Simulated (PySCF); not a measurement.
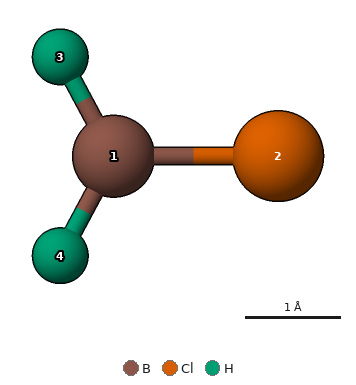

*The input geometry (ball-and-stick view, seen on its broad side; atoms are numbered from 1 in the order of the input).*

Bond lengths as drawn: B–Cl 1.73 Å and B–H 1.19 Å.

**BH₂Cl: frequency calculation**

System: BH₂Cl.
Method: RKS PBE0-D4/def2-TZVP, density fitting (PySCF 2.14.0).

The geometry comes from this level: PBE0-D4/def2-TZVP.

**The input**
```python
import json, numpy as np
from pyscf import gto, scf, dft, mp, cc
EV, BOHR = 27.211386245988, 0.529177210903
mol = gto.M(atom="""
B -1.320595 -0.894291 0.142404
Cl -0.347612 -2.195434 -0.460947
H -1.646409 -0.038290 -0.617640
H -1.624511 -0.907859 1.292964
""", basis="def2-tzvp", charge=0, spin=0, max_memory=8670, verbose=0)
def mean_field(mol, dm=None):
    mf = dft.RKS(mol, xc="pbe0").density_fit()
    mf.conv_tol = 1e-9; mf.grids.level = 4
    mf.kernel(dm0=dm)
    if not mf.converged: mf = mf.newton().run(mf.mo_coeff, mf.mo_occ)
    assert mf.converged
    return mf
def d4(mol):
    from pyscf.dispersion.dftd4 import DFTD4Dispersion
    real = gto.M(atom=[(mol.atom_pure_symbol(i), mol.atom_coord(i)) for i in range(4)], unit='B', charge=mol.charge, spin=None, basis='def2-svp', verbose=0)
    r = DFTD4Dispersion(real, xc="pbe0", atm=True).get_dispersion(grad=True); return r["energy"], r["gradient"]
def energy_and_gradient(mol, dm=None):
    mf = mean_field(mol, dm); e, g = d4(mol)
    return mf, (mf.e_tot + e) * EV, (mf.nuc_grad_method().kernel()[:4] + g) * EV / BOHR
out = {}
from pyscf.hessian import thermo
mf = mean_field(mol); n = mol.natm; h = mf.Hessian().kernel(); x0 = mol.atom_coords()
for i in range(n):
    for a in range(3):
        g = []
        for s in (1, -1):
            x = x0.copy(); x[i, a] += s * 0.005; g.append(d4(mol.set_geom_(x, unit='B', inplace=False))[1])
        h[i, :, a, :] += (g[0] - g[1]) / 0.01
for i in range(n): h[i, i] -= h[i].sum(0)  # translational sum rule: the analytic Hessian lacks the grid's response
w = thermo.harmonic_analysis(mol, h, imaginary_freq=False)['freq_wavenumber']; r = w[w > 0] * 1.239842e-4; T = [298.15, 498.15, 698.15, 898.15]
print("Vibrations: " + " ".join(f"{a:.2f}" for a in w) + f" cm⁻¹, zero-point energy {r.sum() / 2:.6f} eV")
A = [r.sum() / 2 + 8.617333e-5 * t * np.log(1 - np.exp(-r / 8.617333e-5 / t)).sum() for t in T]
out.update(energy=(mf.e_tot + d4(mol)[0]) * EV, converged=True, hessian=(h.transpose(0, 2, 1, 3).reshape(3 * n, -1) * EV / BOHR**2).round(5).tolist(), temperatures=T, free_energy=A)
out['s2'] = mf.spin_square()[0]; out['nelec'] = mol.nelec
print(f"Total energy {out['energy']:.6f} eV, <S^2> {out['s2']:.4f}")
json.dump(out, open("out.json", "w"), default=float)
```

Machine: 4 threads of Intel Xeon @ 2.50GHz, 180 GiB of memory available, shared host.

Command:
```bash
OMP_NUM_THREADS=4 python run.py
```

**Output**
```
Vibrations: 841.38 865.64 994.99 1217.64 2612.51 2726.67 cm⁻¹, zero-point energy 0.573974 eV
Total energy -13227.350732 eV, <S^2> 0.0000
```

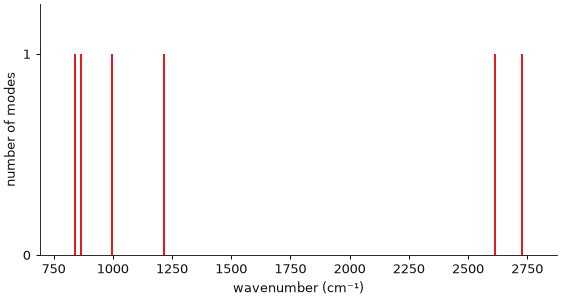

*Harmonic vibrational wavenumbers from the force constants; neighbouring modes closer than 9 cm⁻¹ are counted in one stick.*

6 modes from 841 to 2727 cm⁻¹, none imaginary.

**Results in brief**

```tsv
quantity	value
outcome	converged
total energy	−13227.3507 eV
wall time	33 s (CPU time 1.7 min)
peak memory	1.1 GiB
```
